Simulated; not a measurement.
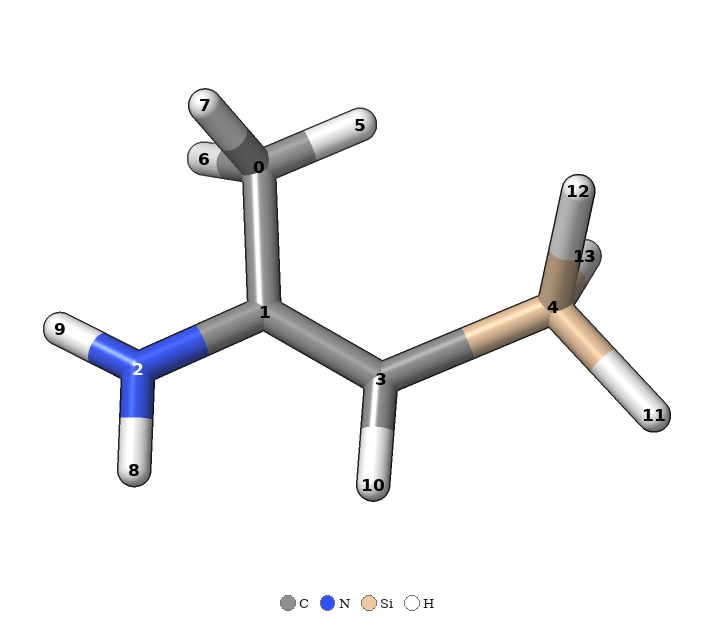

Starting geometry of the run. Atoms are numbered from 0, in the order of the input.

Input file:

```yaml
crystal:
  periodic: [false, false, false]
  atoms:
    - {symbol: C, position_ang: [-1.348328, -0.500414, 0.431480]}
    - {symbol: C, position_ang: [0.113274, -0.320099, 0.692163]}
    - {symbol: N, position_ang: [0.511095, -0.803829, 1.917262]}
    - {symbol: C, position_ang: [0.947994, 0.308226, -0.158729]}
    - {symbol: Si, position_ang: [0.469774, 1.074948, -1.761861]}
    - {symbol: H, position_ang: [-1.640547, -0.099193, -0.537888]}
    - {symbol: H, position_ang: [-1.615920, -1.562074, 0.450157]}
    - {symbol: H, position_ang: [-1.937349, 0.002023, 1.204116]}
    - {symbol: H, position_ang: [1.501232, -0.889829, 2.073664]}
    - {symbol: H, position_ang: [-0.037210, -1.543572, 2.321755]}
    - {symbol: H, position_ang: [1.994007, 0.382157, 0.135607]}
    - {symbol: H, position_ang: [1.688884, 1.635671, -2.405118]}
    - {symbol: H, position_ang: [-0.518848, 2.184371, -1.617635]}
    - {symbol: H, position_ang: [-0.140955, 0.102616, -2.716274]}
basis:
  gaussian: {orbitals: def2-SVP}
hamiltonian: {xc: {name: r2SCAN}}
correlation: {method: rpa}
md: {timestep: 2 fs, n_steps: 20, ensemble: nve, temperature: 300, initial_velocities: maxwell_boltzmann, seed: 426}
```

It was started with:

```sh
dft run in.yaml --threads 4 --pin off --events-out ev --progress --plain --max-ram 10444MiB
```

What the program printed:

```
Error: forces are implemented only for Hartree–Fock and Kohn–Sham states of molecules, for MP2, coupled cluster and FCI on these and for active spaces without a correction or with SC-NEVPT2: ask for no forces
```

The input was rejected before any iteration.

The calculation behind this (14 atoms in its input) lasted 0.05 s of wall time on 4 threads (processor not recorded). The program was a development build.
